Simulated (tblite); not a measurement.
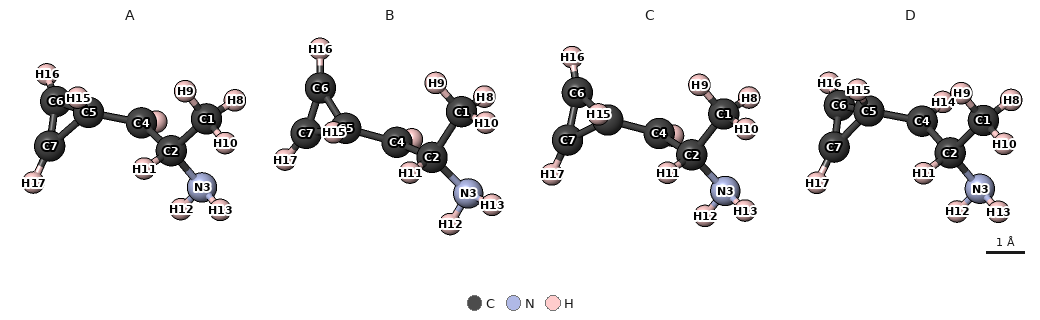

4 geometries from one relaxation of C₆H₁₀N (multiplicity 2), in shuffled order. Style: ball-and-stick. Shown at a tilt.

These are results of GFN2-xTB geometry optimisation, gas phase (tblite), not measurements. 

**Put them in the order of the run, from the start to the converged end.**

D, A, C, B. They are steps 0, 31, 46, 92, at +57.2 kJ/mol, +17.4 kJ/mol, +6.49 kJ/mol relative to the last. H16 moves most after the best rigid fit: 1.39 Å. By element the largest moves are H 1.39 Å, C 0.65 Å, N 0.40 Å. Among the contacts that change: C5–C6 1.433 → 1.528 Å, C5–C7 1.434 → 1.525 Å, C4–C5 1.460 → 1.436 Å, C1–H10 1.109 → 1.088 Å. Bond angles that change, for instance: C5–C6–H16 148.2° → 144.0°, N3–C2–H11 108.8° → 112.7°, C4–C5–C6 116.6° → 120.5°. Among other motions, torsion angles change about C4–C5 by about 70°. The energy falls by 57.2 kJ/mol in 92 geometry steps. Cost: 0.41 s on 1 thread of Arm Neoverse V2, on a shared host.
